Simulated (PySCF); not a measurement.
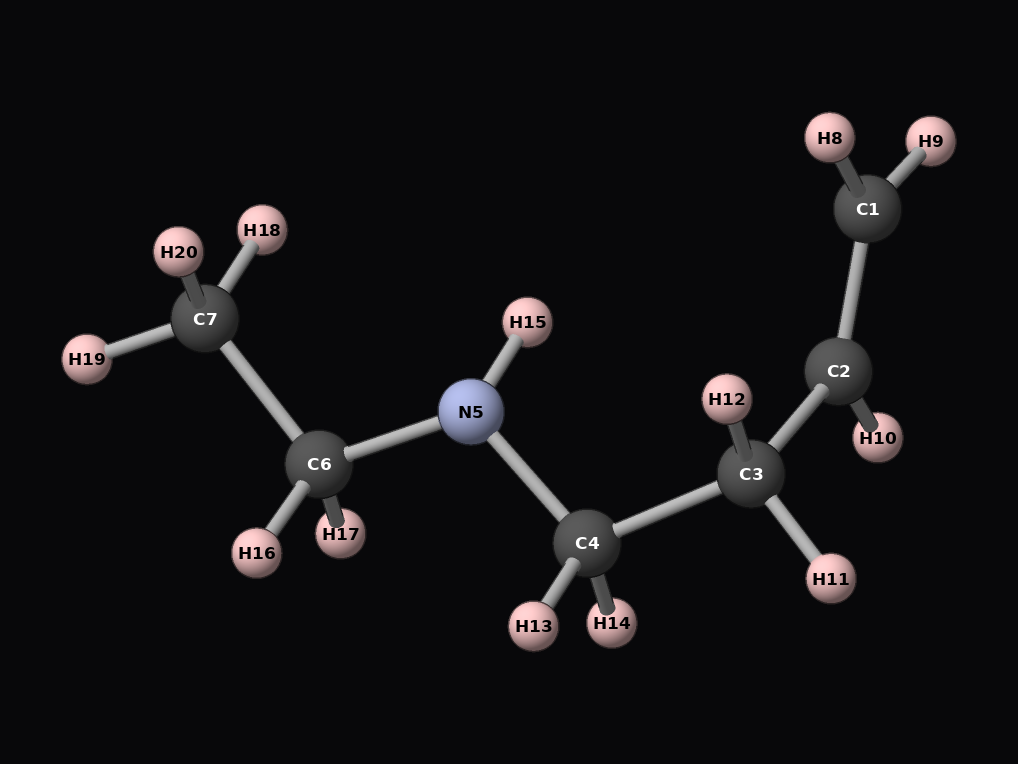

The questions are on isotropic NMR shieldings of the H atoms. Computed geometry: PBE0-D3(BJ)/def2-SVP optimisation. No frequency run is at hand to confirm it as a minimum. Method: GIAO PBE0/pcSseg-1 NMR shielding, non-relativistic, IEF-PCM methanol (PySCF 2.14.0).

Give the isotropic NMR shieldings of the H atoms atom by atom.

```json
{"atom": "H8", "σ (ppm)": "25.74"}
{"atom": "H9", "σ (ppm)": "25.79"}
{"atom": "H10", "σ (ppm)": "25.21"}
{"atom": "H11", "σ (ppm)": "28.75"}
{"atom": "H12", "σ (ppm)": "29.12"}
{"atom": "H13", "σ (ppm)": "28.64"}
{"atom": "H14", "σ (ppm)": "28.78"}
{"atom": "H15", "σ (ppm)": "31.27"}
{"atom": "H16", "σ (ppm)": "28.80"}
{"atom": "H17", "σ (ppm)": "28.75"}
{"atom": "H18", "σ (ppm)": "30.24"}
{"atom": "H19", "σ (ppm)": "30.05"}
{"atom": "H20", "σ (ppm)": "30.13"}
```

The PBE0/pcSseg-1 NMR shielding run behind this (20 atoms in its input) took 28 s (wall time) on one thread of Intel Xeon Platinum 8488C, with a peak memory of 0.98 GiB. The host was shared with other jobs.
